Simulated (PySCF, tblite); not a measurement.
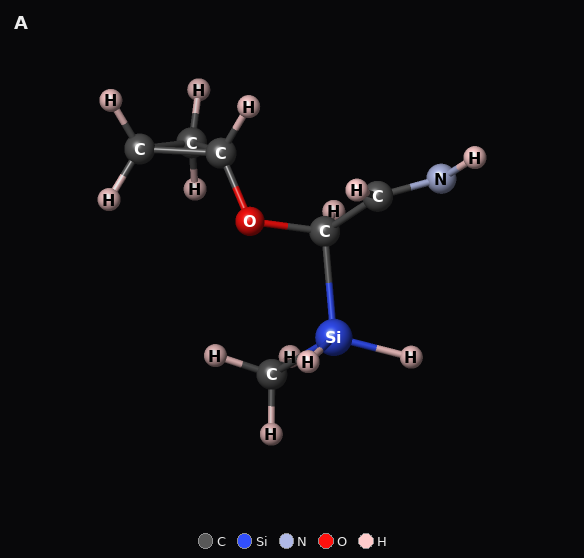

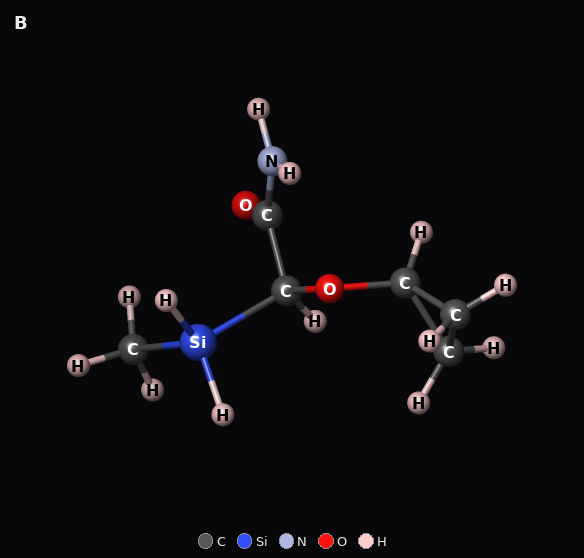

Two related species, optimised with GFN2-xTB; properties computed with PySCF 2.14.0. Both: charge 0, singlet.

### Identify both.

A is C6H13NOSi ([H]/N=C/[C@H](OC1CC1)[SiH2]C), B is C6H13NO2Si (C[SiH2][C@H](OC1CC1)C(N)=O).

Compare them. With PBE0/pcSseg-1: dipole moment (D), HOMO–LUMO gap (eV), HOMO energy (Kohn–Sham orbital) (eV), shielding of Si (ppm), Hirshfeld charge of Si (e), IAO charge of Si (e). With GFN2-xTB: mean Si–C length (Å), mean Si–H length (Å).

```json
{"quantity": "dipole moment (D)", "A": "1.14", "B": "2.53"}
{"quantity": "HOMO–LUMO gap (eV)", "A": "6.93", "B": "7.47"}
{"quantity": "HOMO energy (Kohn–Sham orbital) (eV)", "A": "−7.18", "B": "−6.99"}
{"quantity": "shielding of Si (ppm)", "A": "383.9", "B": "382.1"}
{"quantity": "Hirshfeld charge of Si (e)", "A": "0.34", "B": "0.34"}
{"quantity": "IAO charge of Si (e)", "A": "0.79", "B": "0.79"}
{"quantity": "mean Si–C length (Å)", "A": "1.913", "B": "1.908"}
{"quantity": "mean Si–H length (Å)", "A": "1.466", "B": "1.468"}
```

Each is one conformer, and GFN2-xTB frequency runs at these geometries show minima.

The geometry is semi-empirical. Around Si such bond lengths and angles can be off by a tenth of an ångström or more and by several degrees, and values that hang on the shape move with them.

Wall-clock times with 22 to 23 atoms in the input: PBE0/pcSseg-1 NMR shielding in PySCF (2 runs), 87 s to 1.8 min each. They ran on one thread of Arm Neoverse N1. The hosts were shared with other jobs.
